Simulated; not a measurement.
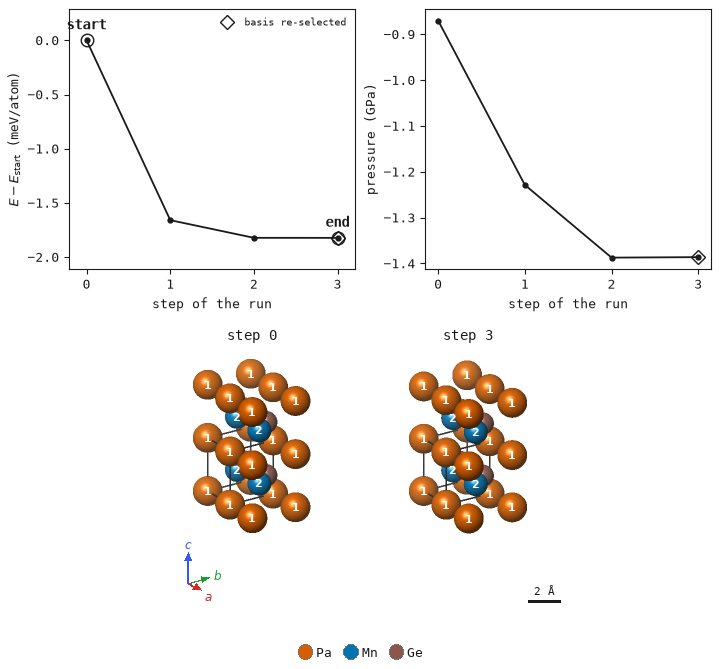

First and last geometry of a relaxation of crystalline PaMnGe (built on the BaPtSb type), with the history of the run. Style: spheres-only. Shown: the cell of the calculation, repeated 2 × 1 × 2 with one cell outlined, slightly off an axis.

Computed with DFT PBEsol, scalar-relativistic, plane waves, PAW.

Input
```yaml
crystal:
  lattice:
    - [4.2361526099, 0.0, 0.0]
    - [-2.118076305, 3.6686157745, 0.0]
    - [0.0, 0.0, 3.4672203015]
  atoms:
    - { symbol: Pa, position: [0.0, 0.0, 0.0], spin: -0.25 }
    - { symbol: Mn, position: [0.6666666667, 0.3333333333, 0.5], spin: 2.24 }
    - { symbol: Ge, position: [0.3333333333, 0.6666666667, 0.5] }
basis:
  ecutwfc: 420
  ecutrho_ratio: 4
kpoints:
  mp_grid: { grid: [8, 8, 10] }
hamiltonian:
  xc: pbesol
scf:
  occupations: { method: gaussian, width: 0.05 }
  lower_state_search: "off"
output:
  forces: true
  stress: true
  eigenvalues: true
  populations: true
magnetization:
  spin_polarized: true
relax:
  f_tol: 0.01
  max_steps: 40
  cell: { stress_tol: 0.1, fix: [volume] }
checkpoint:
  read: start.run
  write: ck
  compress: false
  write_wavefunctions: false
  write_every: 100000
```

> What do the curves and the structures tell?

It converged. After 2 accepted moves (3 points after the start) the energy has fallen by 1.8 meV per atom. All forces vanish by symmetry, so only the cell relaxes. The pressure goes from −0.87 to −1.39 GPa. At 1 point the geometry stayed and the basis and grid were re-selected for the new cell (energy shift of less than 0.05 meV per atom at most each time). No atom moves by more than 0.005 Å relative to the cell. The drawn cell changes at constant volume: a = b 4.236 → 4.271 Å (+0.8 %), c 3.467 → 3.411 Å (−1.6 %). Some distances before and after: Pa1–Pa1 3.467 → 3.411 Å, Mn2–Ge3 2.446 → 2.466 Å. The space group stays P-6m2 (No. 187). The run took of the order of 5 core-minutes on a shared host.

| step | E − E(0), meV/atom | pressure, GPa | note |
| --- | --- | --- | --- |
| 0 | 0.00 | -0.87 |  |
| 1 | -1.66 | -1.23 |  |
| 2 | -1.82 | -1.39 |  |
| 3 | -1.82 | -1.39 | same geometry, new basis |
